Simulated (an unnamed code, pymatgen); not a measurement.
# From a powder pattern to the unit cell

A single-phase powder gives the lines below with X-rays of λ = 1 Å. It contains Au, S and H.

The pattern is calculated, not measured: kinematic powder X-ray diffraction, neutral independent atoms without anomalous dispersion, Lorentz-polarisation factor of an unpolarised beam without monochromator (pymatgen; no thermal factor). Listed are lines of intensity 1 or more between 0° and 25°.

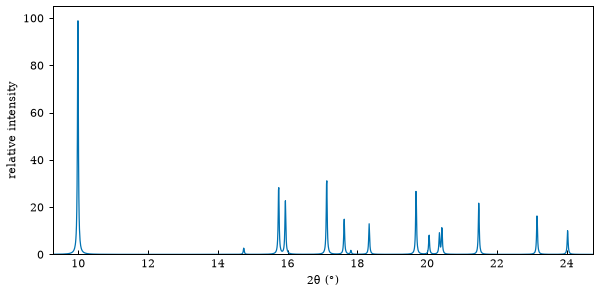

2θ in degrees (relative intensity): 9.990 (100), 14.745 (2.7), 15.745 (30), 15.937 (23), 17.122 (33), 17.623 (15), 17.816 (1.6), 18.339 (13), 19.684 (27), 20.057 (8.4), 20.352 (8.7), 20.425 (11), 21.482 (22), 23.152 (17), 24.029 (10)

Q: What are the crystal system, the lattice parameters and the possible space groups?

The lines index on triclinic axes, where 1/d² = h²a*² + k²b*² + l²c*² + 2kl b*c* cos α* + 2hl a*c* cos β* + 2hk a*b* cos γ*. Least squares over the listed lines gives a*² = 0.050563, b*² = 0.030323, c*² = 0.025393, 2b*c* cos α* = 0.003521, 2a*c* cos β* = 0.000913 and 2a*b* cos γ* = 0.015027 Å⁻².

```
2θ (°)  1/d² obs     hkl  1/d² calc
 9.990   0.03032     010    0.03032
14.745   0.06586  1 -1 0    0.06586
15.745   0.07504  1 0 -1    0.07504
15.937   0.07687     101    0.07687
17.122   0.08864  1 -1 1    0.08865
17.623   0.09386  -1 1 1    0.09386
17.816   0.09591     110    0.09591
18.339   0.10158     002    0.10157
19.684   0.11687  1 1 -1    0.11687
20.057   0.12130     020    0.12129
20.352   0.12485  0 1 -2    0.12485
20.425   0.12574     111    0.12574
21.482   0.13893     012    0.13894
23.152   0.16107  1 -2 1    0.16107
24.029   0.17332  -1 2 1    0.17332
```

Cell: a = 4.5314 Å, b = 5.8627 Å, c = 6.2881 Å, α = 93.56°, β = 90.03°, γ = 101.04°; volume 163.6 Å³. Any other cell of this lattice indexes as well.

In the true structure no condition holds for general hkl: the lattice is primitive. The space group sets no further condition on zones or rows. Absences alone leave P1 and P-1; intensities must choose among them.

The lines alone don't give the cell's content. In the model, 2 formula units of HAuS2 fill the cell, 20.5 Å³ a site, density 5.32 g/cm³.

The structure behind the pattern is HAuS2 in P-1 (no. 2):

```csv
site,atom,x,y,z
1h,Au,1/2,1/2,1/2
1c,Au,0,1/2,0
2i,S,0.9009,0.7259,0.3135
2i,S,0.3144,0.2881,0.1765
2i,H,0.9127,0.8783,0.7472
```

A made-up structure: cell and coordinates come from a PBE relaxation of a made-up starting structure.

Run times and hardware (HAuS2), all on 4 threads of Intel Xeon Platinum 8559C (Emerald Rapids), shared host:

| program | run | level | atoms | k-mesh | cutoff | wall time |
| --- | --- | --- | --- | --- | --- | --- |
| pymatgen | X-ray powder pattern | – | – | – | – | 1.1 s |
| unnamed code | cell relaxation | PBE | 8 | 6×5×4 | 420 eV | 77 s |

[Logs are printed without paths, hosts, clocks, repeated set-up lines and the standing remarks that a program may print on its own settings, such as how far it seeks lower states.]

[A formula made up here can match a known compound.]
